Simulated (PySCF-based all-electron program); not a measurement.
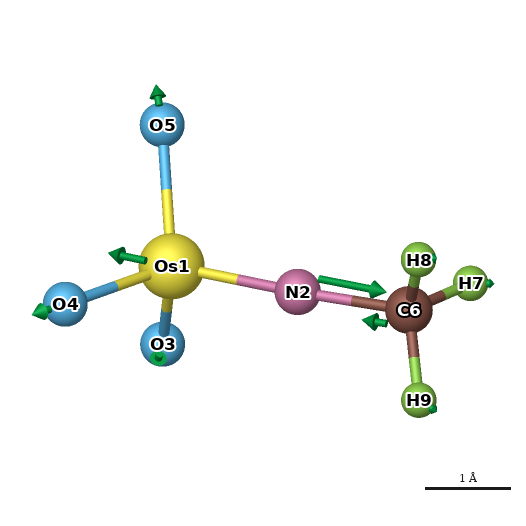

Arrows show the forces on the atoms, 0.4 Å of arrow for 1 eV/Å; forces under a tenth of the largest aren't drawn. The species is neutral and a spin singlet. Level of theory: PBE, all-electron, scalar-relativistic (Koelling-Harmon), large uncontracted Gaussian sets (PySCF-based all-electron program).

On which atom is the force largest, and how large is it?

Answer. On N2: 2.25 eV/Å.

Which bond do the forces act along most?

Answer. Os1–N2, now 1.690 Å: the forces push its atoms apart, so a first step downhill lengthens it.

List the force components in the frame of the picture (x right, y up, z towards the viewer), in eV/Å.

```
atom     Fx     Fy     Fz
 Os1  −1.12   0.24  −0.57
  N2   2.00  −0.39   0.96
  O3  −0.10  −0.32  −0.57
  O4  −0.53  −0.17   0.41
  O5  −0.10   0.63  −0.18
  C6  −0.74   0.12  −0.28
  H7   0.24   0.00   0.01
  H8   0.18   0.02   0.14
  H9   0.18  −0.11   0.09
```
